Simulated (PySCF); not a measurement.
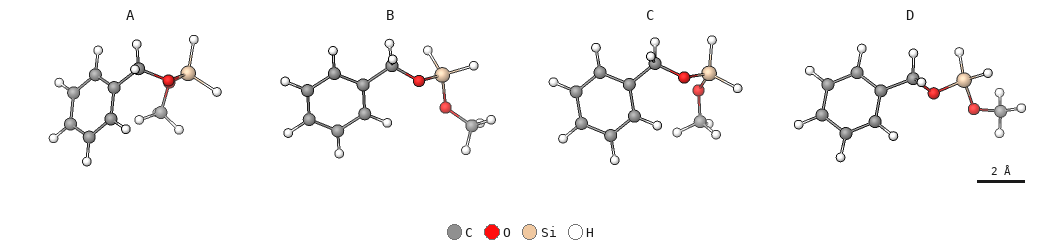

4 geometries from one relaxation of C$_{8}$H$_{12}$O$_{2}$Si, in shuffled order. A ball-and-stick model, seen at a tilt.

The start comes from GFN2-xTB. Its atoms were then displaced at random by about 0.01 Å.

These are results of PBE0-D3(BJ)/def2-SVP geometry optimisation, gas phase (PySCF), not measurements. 

Question: Order the frames from highest to lowest energy.

Answer: D, B, C, A. They are steps 0, 21, 28, 41, at +0.697 eV, +0.153 eV, +0.055 eV relative to the last. An H atom moves most after the best rigid fit: 3.78 Å. By element the largest moves are H 3.78 Å, C 2.62 Å, O 1.56 Å, Si 0.57 Å. Some distances before and after: O–Si 1.555 → 1.665 Å, O–Si 1.614 → 1.653 Å, C–H 1.067 → 1.103 Å, H–Si 1.458 → 1.488 Å. Among the angles between lasting bonds that change: O–Si–O 99.4° → 113.7°, O–Si–H 112.8° → 104.2°, O–Si–H 112.3° → 104.2°. Among other motions, torsion angles change about O–Si by about 120°, O–Si by about 110°, C–O by about 95°. The energy falls by 0.697 eV in 41 geometry steps. The run took 19 min on 1 thread of Arm Neoverse V2, on a shared host.
